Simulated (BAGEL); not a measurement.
# singlet C2H4NS+ at 6 levels

Wanted: a comparison of 6 runs (HF/STO-3G, HF/3-21G, HF/6-31G*, B3LYP/def2-SVPD, PBE0/def2-SVPD, RI-MP2/def2-SVPD) of singlet C2H4NS+. 

The results are computed with BAGEL 1.2.2.

3 further runs of the same task are left out: 3 set aside as unsound or not needed.

### Step 1. The structure to begin with

C2H4NS+: 8 atoms, total charge +1, spin state singlet. SMILES of the parent species: `CSC=[N]`. Geometry: relaxed at GFN2-xTB. This is one conformer, not always the lowest. That shape belongs to the parent species and isn't relaxed for this state.

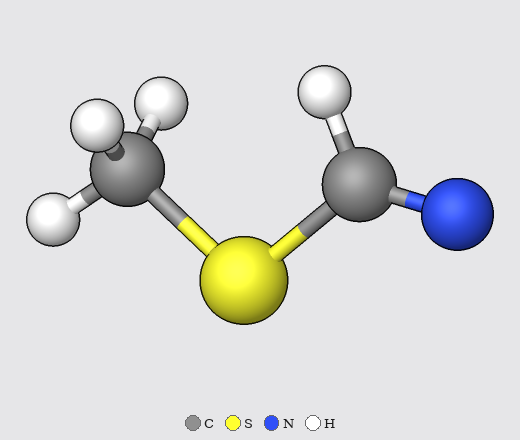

Viewed from a chosen angle; carbon grey, sulfur yellow, nitrogen blue, hydrogen white.

### Step 2. The energy at HF/STO-3G (density fitting with qzvpp-jkfit) (run 1)

hf.json reads:

```json
{ "bagel" : [

{
  "title" : "molecule",
  "basis" : "sto-3g",
  "df_basis" : "qzvpp-jkfit",
  "angstrom" : true,
  "geometry" : [
    { "atom" : "C", "xyz" : [   -0.143670,    1.056210,   -0.573500 ] },
    { "atom" : "S", "xyz" : [    0.719830,    0.379980,    0.878060 ] },
    { "atom" : "C", "xyz" : [    0.221470,   -1.353620,    0.787440 ] },
    { "atom" : "N", "xyz" : [    0.529800,   -2.250650,    1.535730 ] },
    { "atom" : "H", "xyz" : [    0.100290,    2.113270,   -0.598540 ] },
    { "atom" : "H", "xyz" : [   -1.217120,    0.931800,   -0.463180 ] },
    { "atom" : "H", "xyz" : [    0.216280,    0.577450,   -1.479830 ] },
    { "atom" : "H", "xyz" : [   -0.426880,   -1.454430,   -0.086180 ] }
  ]
},
{
  "title" : "hf",
  "charge" : 1
},
{
  "title" : "print",
  "file" : "orbitals.molden",
  "orbitals" : true
}

]}
```

Started as:

```
$ BAGEL_NUM_THREADS=1 BAGEL hf.json > hf.out
```

Standard output:

```text
* using 1 threads per process

  ===============================================================
  ===============================================================

  *** Geometry ***

  { "atom" : "C", "xyz" : [     -0.271497,      1.995948,     -1.083758 ] },
  { "atom" : "S", "xyz" : [      1.360282,      0.718058,      1.659293 ] },
  { "atom" : "C", "xyz" : [      0.418518,     -2.557971,      1.488046 ] },
  { "atom" : "N", "xyz" : [      1.001177,     -4.253112,      2.902109 ] },
  { "atom" : "H", "xyz" : [      0.189521,      3.993502,     -1.131077 ] },
  { "atom" : "H", "xyz" : [     -2.300023,      1.760847,     -0.875283 ] },
  { "atom" : "H", "xyz" : [      0.408710,      1.091222,     -2.796473 ] },
  { "atom" : "H", "xyz" : [     -0.806686,     -2.748474,     -0.162857 ] },

  Number of auxiliary basis functions:      427

  Since a DF basis is specified, we compute 2- and 3-index integrals:
    o Being stored without compression. Storage requirement is 0.003 GB

  Number of basis functions:       28
  Number of electrons      :       39

    * METHOD: MOLECULE                             0.08

  *** RHF ***

  === Nuclear Repulsion ===
   144.5271307095

      * DIIS with orbital gradients will be used.

  === RHF iteration (sto-3g) ===
      0       -523.62489288          0.01967093           0.01
      1       -523.69176663          0.01098519           0.01
      2       -523.71324560          0.00254978           0.01
      3       -523.71541625          0.00094051           0.01
      4       -523.71583558          0.00034608           0.01
      5       -523.71591832          0.00010695           0.01
      6       -523.71592731          0.00004106           0.01
      7       -523.71592885          0.00001051           0.01
      8       -523.71592893          0.00000317           0.01
      9       -523.71592893          0.00000177           0.01
     10       -523.71592893          0.00000048           0.01
     11       -523.71592893          0.00000020           0.01
     12       -523.71592893          0.00000010           0.01
     13       -523.71592893          0.00000006           0.01
     14       -523.71592893          0.00000003           0.01
     15       -523.71592893          0.00000002           0.01
     16       -523.71592893          0.00000002           0.01
     17       -523.71592893          0.00000001           0.01
     18       -523.71592893          0.00000001           0.01
    * SCF iteration converged.

    * Permanent dipole moment:
           (    0.551102,     0.533505,     0.585908) a.u.

    * METHOD: HF                                   0.21

    * METHOD: PRINT                                0.00

  ===============================================================
```

It took 0.68 s on 1 thread of Intel Xeon 6975P-C (Granite Rapids), shared host; peak memory 0.08 GiB.

### Step 3. A single-point energy at HF/3-21G (density fitting with qzvpp-jkfit) (run 2)

input.json reads:

```json
{ "bagel" : [

{
  "title" : "molecule",
  "basis" : "3-21g",
  "df_basis" : "qzvpp-jkfit",
  "angstrom" : true,
  "geometry" : [
    { "atom" : "C", "xyz" : [   -0.143670,    1.056210,   -0.573500 ] },
    { "atom" : "S", "xyz" : [    0.719830,    0.379980,    0.878060 ] },
    { "atom" : "C", "xyz" : [    0.221470,   -1.353620,    0.787440 ] },
    { "atom" : "N", "xyz" : [    0.529800,   -2.250650,    1.535730 ] },
    { "atom" : "H", "xyz" : [    0.100290,    2.113270,   -0.598540 ] },
    { "atom" : "H", "xyz" : [   -1.217120,    0.931800,   -0.463180 ] },
    { "atom" : "H", "xyz" : [    0.216280,    0.577450,   -1.479830 ] },
    { "atom" : "H", "xyz" : [   -0.426880,   -1.454430,   -0.086180 ] }
  ]
},
{ "title" : "hf", "charge" : 1 },
{ "title" : "print", "file" : "orbitals.molden", "orbitals" : true }

]}
```

Started as:

```
$ BAGEL_NUM_THREADS=1 BAGEL input.json > input.out
```

Standard output:

```text
* using 1 threads per process

  ===============================================================
  ===============================================================

  *** Geometry ***

  { "atom" : "C", "xyz" : [     -0.271497,      1.995948,     -1.083758 ] },
  { "atom" : "S", "xyz" : [      1.360282,      0.718058,      1.659293 ] },
  { "atom" : "C", "xyz" : [      0.418518,     -2.557971,      1.488046 ] },
  { "atom" : "N", "xyz" : [      1.001177,     -4.253112,      2.902109 ] },
  { "atom" : "H", "xyz" : [      0.189521,      3.993502,     -1.131077 ] },
  { "atom" : "H", "xyz" : [     -2.300023,      1.760847,     -0.875283 ] },
  { "atom" : "H", "xyz" : [      0.408710,      1.091222,     -2.796473 ] },
  { "atom" : "H", "xyz" : [     -0.806686,     -2.748474,     -0.162857 ] },

  Number of auxiliary basis functions:      427

  Since a DF basis is specified, we compute 2- and 3-index integrals:
    o Being stored without compression. Storage requirement is 0.008 GB

  Number of basis functions:       48
  Number of electrons      :       39

    * METHOD: MOLECULE                             0.13

  *** RHF ***

  === Nuclear Repulsion ===
   144.5271307095

      * DIIS with orbital gradients will be used.

  === RHF iteration (3-21g) ===
      0       -526.80251934          0.02084727           0.02
      1       -526.87131254          0.01559491           0.02
      2       -526.91200877          0.00334463           0.02
      3       -526.91665037          0.00118742           0.02
      4       -526.91752483          0.00061148           0.02
      5       -526.91781822          0.00021397           0.02
      6       -526.91786231          0.00008449           0.02
      7       -526.91786931          0.00002098           0.02
      8       -526.91786970          0.00000745           0.02
      9       -526.91786974          0.00000310           0.02
     10       -526.91786974          0.00000171           0.02
     11       -526.91786974          0.00000072           0.02
     12       -526.91786974          0.00000034           0.02
     13       -526.91786974          0.00000014           0.02
     14       -526.91786974          0.00000006           0.01
     15       -526.91786974          0.00000002           0.01
     16       -526.91786974          0.00000001           0.01
    * SCF iteration converged.

    * Permanent dipole moment:
           (    0.760087,     0.461316,     0.904998) a.u.

    * METHOD: HF                                   0.40

    * METHOD: PRINT                                0.00

  ===============================================================
```

Run time: 0.91 s. Hardware: 1 thread of Intel Xeon 6975P-C (Granite Rapids), shared host; peak memory 0.08 GiB.

### Step 4. A single-point energy at HF/6-31G(d) (density fitting with qzvpp-jkfit, spherical functions) (run 3)

input.json reads:

```json
{ "bagel": [

{
  "title": "molecule",
  "basis": "6-31gs.json",
  "df_basis": "qzvpp-jkfit",
  "angstrom": "true",
  "geometry": [
    { "atom": "C", "xyz": [      -0.143670,       1.056210,      -0.573500 ] },
    { "atom": "S", "xyz": [       0.719830,       0.379980,       0.878060 ] },
    { "atom": "C", "xyz": [       0.221470,      -1.353620,       0.787440 ] },
    { "atom": "N", "xyz": [       0.529800,      -2.250650,       1.535730 ] },
    { "atom": "H", "xyz": [       0.100290,       2.113270,      -0.598540 ] },
    { "atom": "H", "xyz": [      -1.217120,       0.931800,      -0.463180 ] },
    { "atom": "H", "xyz": [       0.216280,       0.577450,      -1.479830 ] },
    { "atom": "H", "xyz": [      -0.426880,      -1.454430,      -0.086180 ] }
  ]
},

{ "title": "hf", "charge": 1 },

{ "title": "print", "file": "orbitals.molden", "orbitals": "true" }

]}
```

The basis set 6-31G* is read from a file made from the Basis Set Exchange's data (not shown).

Started as:

```
$ BAGEL_NUM_THREADS=1 BAGEL input.json > input.out
```

Standard output:

```text
* using 1 threads per process

  ===============================================================
  ===============================================================

  *** Geometry ***

  { "atom" : "C", "xyz" : [     -0.271497,      1.995948,     -1.083758 ] },
  { "atom" : "S", "xyz" : [      1.360282,      0.718058,      1.659293 ] },
  { "atom" : "C", "xyz" : [      0.418518,     -2.557971,      1.488046 ] },
  { "atom" : "N", "xyz" : [      1.001177,     -4.253112,      2.902109 ] },
  { "atom" : "H", "xyz" : [      0.189521,      3.993502,     -1.131077 ] },
  { "atom" : "H", "xyz" : [     -2.300023,      1.760847,     -0.875283 ] },
  { "atom" : "H", "xyz" : [      0.408710,      1.091222,     -2.796473 ] },
  { "atom" : "H", "xyz" : [     -0.806686,     -2.748474,     -0.162857 ] },

  Number of auxiliary basis functions:      427

  Since a DF basis is specified, we compute 2- and 3-index integrals:
    o Being stored without compression. Storage requirement is 0.016 GB

  Number of basis functions:       68
  Number of electrons      :       39

    * METHOD: MOLECULE                             0.17

  *** RHF ***

  === Nuclear Repulsion ===
   144.5271307095

      * DIIS with orbital gradients will be used.

  === RHF iteration (6-31gs.json) ===
      0       -529.39675069          0.02262999           0.03
      1       -529.48011710          0.01970212           0.03
      2       -529.60184176          0.00302457           0.02
      3       -529.61072657          0.00125717           0.03
      4       -529.61262599          0.00071579           0.03
      5       -529.61345552          0.00024136           0.03
      6       -529.61355085          0.00008388           0.02
      7       -529.61356301          0.00002203           0.02
      8       -529.61356382          0.00000706           0.03
      9       -529.61356389          0.00000313           0.03
     10       -529.61356390          0.00000172           0.04
     11       -529.61356391          0.00000093           0.04
     12       -529.61356391          0.00000050           0.04
     13       -529.61356391          0.00000027           0.04
     14       -529.61356391          0.00000015           0.04
     15       -529.61356391          0.00000011           0.02
     16       -529.61356391          0.00000008           0.03
     17       -529.61356391          0.00000005           0.03
     18       -529.61356391          0.00000002           0.03
     19       -529.61356391          0.00000001           0.03
     20       -529.61356391          0.00000001           0.03
    * SCF iteration converged.

    * Permanent dipole moment:
           (    0.675632,     0.505459,     0.770912) a.u.

    * METHOD: HF                                   0.73

    * METHOD: PRINT                                0.01

  ===============================================================
```

Run time: 1.3 s. Hardware: 1 thread of Intel Xeon 6975P-C (Granite Rapids), shared host; peak memory 0.087 GiB.

Runs 4 to 5 aren't shown in full; the table further down has their settings and results.

### Step 5. A single-point energy at RI-MP2/def2-SVPD (density fitting with qzvpp-jkfit) (run 6)

calc.json reads:

```json
{ "bagel": [

{
  "title": "molecule",
  "basis": "def2-svpd.json",
  "df_basis": "qzvpp-jkfit",
  "angstrom": true,
  "geometry": [
    { "atom": "C", "xyz": [   -0.143670,    1.056210,   -0.573500 ] },
    { "atom": "S", "xyz": [    0.719830,    0.379980,    0.878060 ] },
    { "atom": "C", "xyz": [    0.221470,   -1.353620,    0.787440 ] },
    { "atom": "N", "xyz": [    0.529800,   -2.250650,    1.535730 ] },
    { "atom": "H", "xyz": [    0.100290,    2.113270,   -0.598540 ] },
    { "atom": "H", "xyz": [   -1.217120,    0.931800,   -0.463180 ] },
    { "atom": "H", "xyz": [    0.216280,    0.577450,   -1.479830 ] },
    { "atom": "H", "xyz": [   -0.426880,   -1.454430,   -0.086180 ] }
  ]
},
{
  "title": "hf",
  "charge": 1
},
{
  "title": "mp2",
  "charge": 1,
  "ncore": 8
}

]}
```

The basis set def2-SVPD is read from a file made from the Basis Set Exchange's data (not shown).

Started as:

```
$ BAGEL_NUM_THREADS=1 BAGEL calc.json > calc.out
```

Standard output:

```text
* using 1 threads per process

  ===============================================================
  ===============================================================

  *** Geometry ***

  { "atom" : "C", "xyz" : [     -0.271497,      1.995948,     -1.083758 ] },
  { "atom" : "S", "xyz" : [      1.360282,      0.718058,      1.659293 ] },
  { "atom" : "C", "xyz" : [      0.418518,     -2.557971,      1.488046 ] },
  { "atom" : "N", "xyz" : [      1.001177,     -4.253112,      2.902109 ] },
  { "atom" : "H", "xyz" : [      0.189521,      3.993502,     -1.131077 ] },
  { "atom" : "H", "xyz" : [     -2.300023,      1.760847,     -0.875283 ] },
  { "atom" : "H", "xyz" : [      0.408710,      1.091222,     -2.796473 ] },
  { "atom" : "H", "xyz" : [     -0.806686,     -2.748474,     -0.162857 ] },

  Number of auxiliary basis functions:      427

  Since a DF basis is specified, we compute 2- and 3-index integrals:
    o Being stored without compression. Storage requirement is 0.048 GB

  Number of basis functions:      119
  Number of electrons      :       39

    * METHOD: MOLECULE                             0.24

  *** RHF ***

  === Nuclear Repulsion ===
   144.5271307095

      * DIIS with orbital gradients will be used.

  === RHF iteration (def2-svpd.json) ===
      0       -529.27151451          0.01206407           0.08
      1       -529.37395426          0.00672807           0.07
      2       -529.40244888          0.00250467           0.07
      3       -529.40969542          0.00103655           0.07
      4       -529.41117958          0.00047380           0.07
      5       -529.41189348          0.00018443           0.07
      6       -529.41200934          0.00006029           0.07
      7       -529.41202119          0.00002308           0.07
      8       -529.41202277          0.00000794           0.07
      9       -529.41202289          0.00000309           0.07
     10       -529.41202291          0.00000138           0.07
     11       -529.41202291          0.00000059           0.07
     12       -529.41202291          0.00000027           0.07
     13       -529.41202291          0.00000013           0.07
     14       -529.41202291          0.00000007           0.07
     15       -529.41202291          0.00000004           0.07
     16       -529.41202291          0.00000002           0.07
     17       -529.41202291          0.00000001           0.07
     18       -529.41202291          0.00000001           0.07
    * SCF iteration converged.

    * Permanent dipole moment:
           (    0.664287,     0.431880,     0.780983) a.u.

    * METHOD: HF                                   1.53

  *** RHF ***

  === Nuclear Repulsion ===
   144.5271307095

      * DIIS with orbital gradients will be used.

  === RHF iteration (def2-svpd.json) ===
      0       -529.41202291          0.00000001           0.07
    * SCF iteration converged.

    * Permanent dipole moment:
           (    0.664287,     0.431880,     0.780983) a.u.

  === DF-MP2 calculation ===

    * freezing 8 orbitals
    * 3-index integral transformation done
    * assembly done

      MP2 correlation energy:   -0.5470152186      0.05

      MP2 total energy:       -529.9590381285

    * METHOD: MP2                                  0.20

  ===============================================================
```

It took 2.3 s on 1 thread of Intel Xeon 6975P-C (Granite Rapids), shared host; peak memory 0.14 GiB.

### Step 6. All runs side by side

```
run                                                              level  frozen core orbitals  energy (Eh)  HOMO energy (eV)  LUMO energy (eV)  HOMO–LUMO gap (eV)  wall time
  1                       HF/STO-3G (density fitting with qzvpp-jkfit)                     –  -523.715929            -15.02             -5.63                9.39     0.68 s
  2                        HF/3-21G (density fitting with qzvpp-jkfit)                     –  -526.917870            -16.62             -7.43                9.19     0.91 s
  3  HF/6-31G* (density fitting with qzvpp-jkfit, spherical functions)                     –  -529.613564            -16.42             -7.38                9.05      1.3 s
  4                 B3LYP/def2-SVPD (density fitting with qzvpp-jkfit)                     –  -530.927836            -13.55            -12.25                1.29       18 s
  5                  PBE0/def2-SVPD (density fitting with qzvpp-jkfit)                     –  -530.607648            -13.76            -12.06                1.70       13 s
  6                RI-MP2/def2-SVPD (density fitting with qzvpp-jkfit)                     8  -529.959038                 –                 –                   –      2.3 s
```

### Step 7. Results

```
                                          quantity          value
                               run 6: total energy  -529.95904 Eh
run 6: correlation energy (8 core orbitals frozen)     -547.0 mEh
```

Over runs 1, 2, 3, 4, 5 the HOMO–LUMO gap runs from 1.29 eV (B3LYP/def2-SVPD) to 9.39 eV (HF/STO-3G). The two ends differ in method and basis. Totals of different functionals can't be ranked against each other. In run 1 the basis is minimal, so the values are rough. All runs together took 36 s, the longest 18 s.
